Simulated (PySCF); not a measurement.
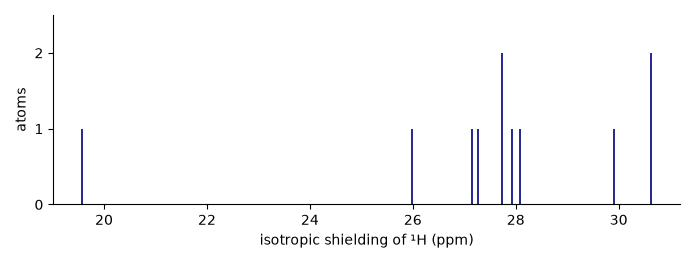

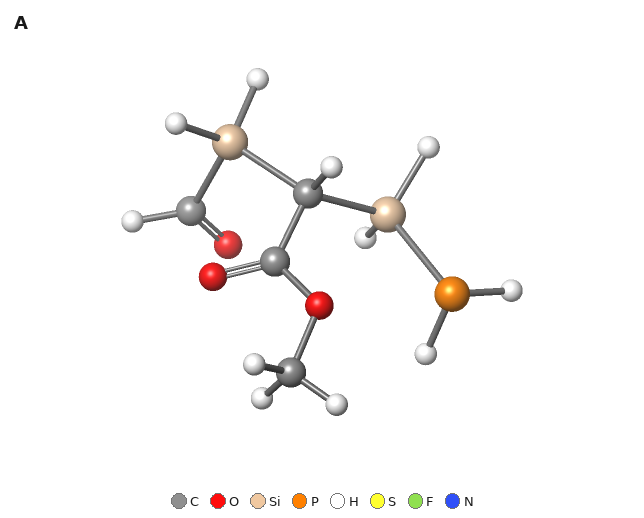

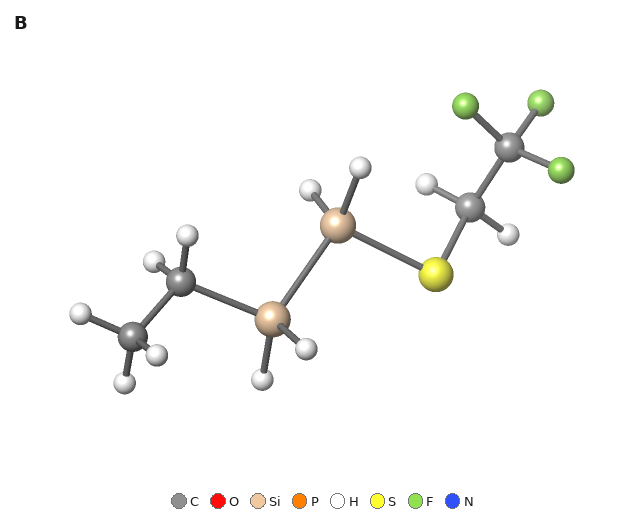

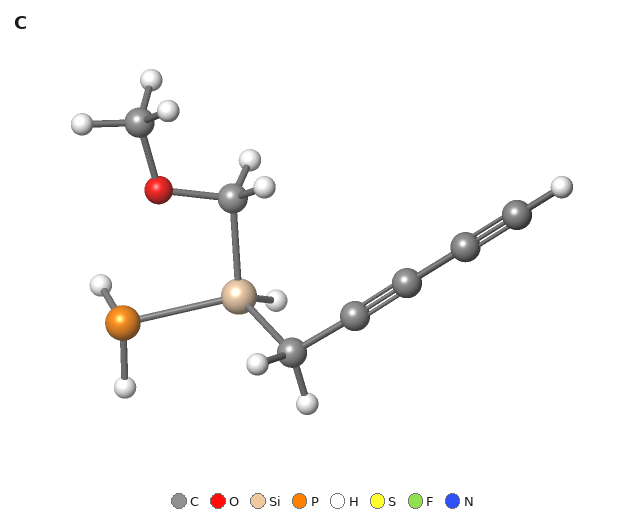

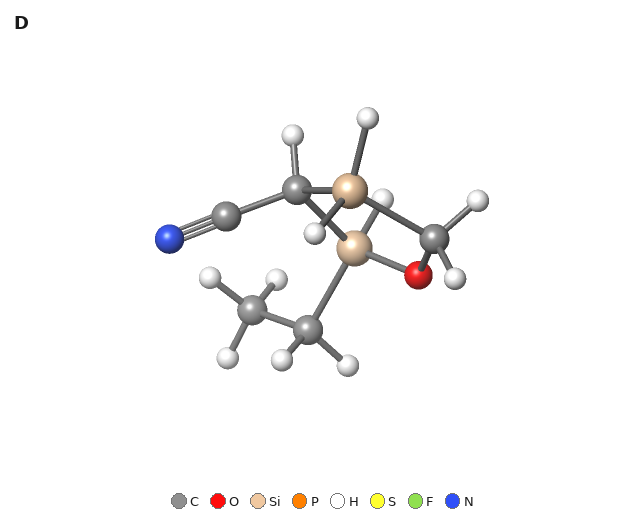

The sticks are computed shieldings of one of the molecules, for one fixed geometry (GFN2-xTB) with near-equal lines merged to their mean. Low shielding means a high chemical shift. Method: GIAO PBE0/pcSseg-1 NMR shielding, non-relativistic, gas phase (PySCF 2.14.0).

### Which molecule gives this pattern?

A, `COC(=O)[C@@H]([SiH2]P)[SiH2]C=O`. Its 11 H atoms give lines at 19.57, 25.98, 27.16, 27.27, 27.73 (2 atoms), 27.93, 28.08, 29.91, 30.64 (2 atoms) ppm.

The geometry is semi-empirical. Around P, Si such bond lengths and angles can be off by a tenth of an ångström or more and by several degrees, and values that hang on the shape move with them.

Cost: 4 timed runs behind this (PBE0/pcSseg-1 NMR shielding; inputs of 20 to 21 atoms) took 2.2 to 3.3 min of wall time each, on one thread of Intel Xeon at 2.5 GHz. The hosts were shared with other jobs, which can slow a run.
